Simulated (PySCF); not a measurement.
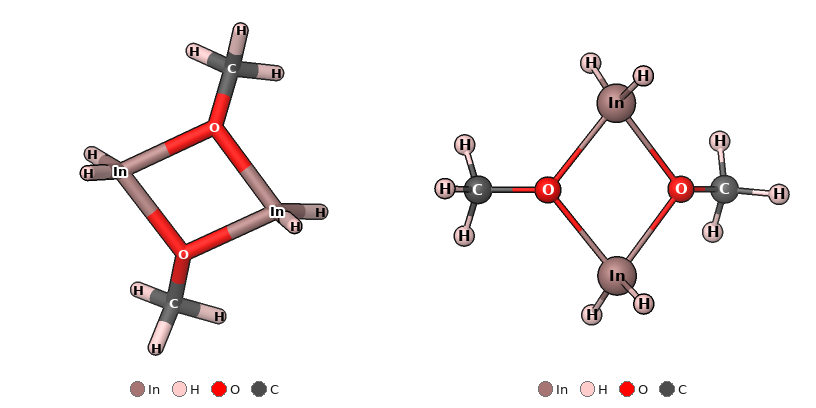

The same structure drawn twice, from different directions.

The computed structure is the end point of a PBE0-D3(BJ)/def2-SVP optimisation. No frequency run is at hand to confirm it as a minimum.

Description:

Formula C₂H₁₀In₂O₂. Coordination, clear cases only: 2 C tetrahedral.

Time and hardware: the PBE0-D3(BJ)/def2-SVP geometry optimisation behind this (16 atoms in its input) took 4.1 min of wall time on one thread of Arm Neoverse V1, with a peak memory of 0.64 GiB. The host was shared with other jobs.
